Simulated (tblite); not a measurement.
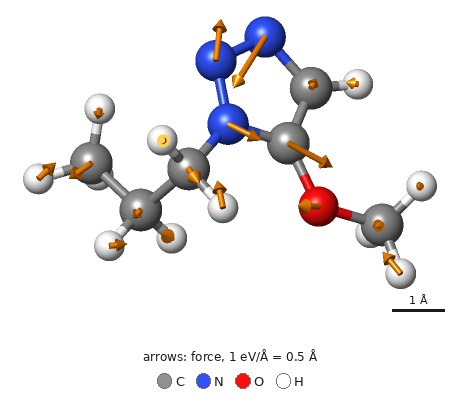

Starting geometry of C6H11N3O with the computed forces as orange arrows. A ball-and-stick model, seen at a tilt.

The calculation used GFN2-xTB geometry optimisation, gas phase (tblite 0.8.0). 

Q: What follows when this structure is relaxed?

A: It isn't relaxed: the largest force vector, on an N atom, is 2.91 eV/Å. The final displacements have little in common with the starting forces (cosine between the two patterns 0.22). After 99 geometry steps the energy has fallen by 67.2 kJ/mol. An H atom moves most after the best rigid fit: 1.03 Å. By element the largest moves are H 1.03 Å, N 0.22 Å, C 0.14 Å, O 0.10 Å. Near-neighbour distances that change, for instance: N–N 1.331 → 1.275 Å, C–H 1.136 → 1.094 Å, C–O 1.383 → 1.349 Å, N–N 1.317 → 1.336 Å. Among the angles between lasting bonds that change: C–O–C 123.1° → 114.9°, C–N–N 130.0° → 123.1°, C–C–O 128.9° → 135.2°. Among other motions, torsion angles change about C–C by about 55°.

Cost: the GFN2-xTB geometry optimisation behind this (21 atoms in its input) took 2.2 s (wall time) on one thread of Intel Xeon at 2.5 GHz, with a peak memory of 0.18 GiB. The host was shared with other jobs.
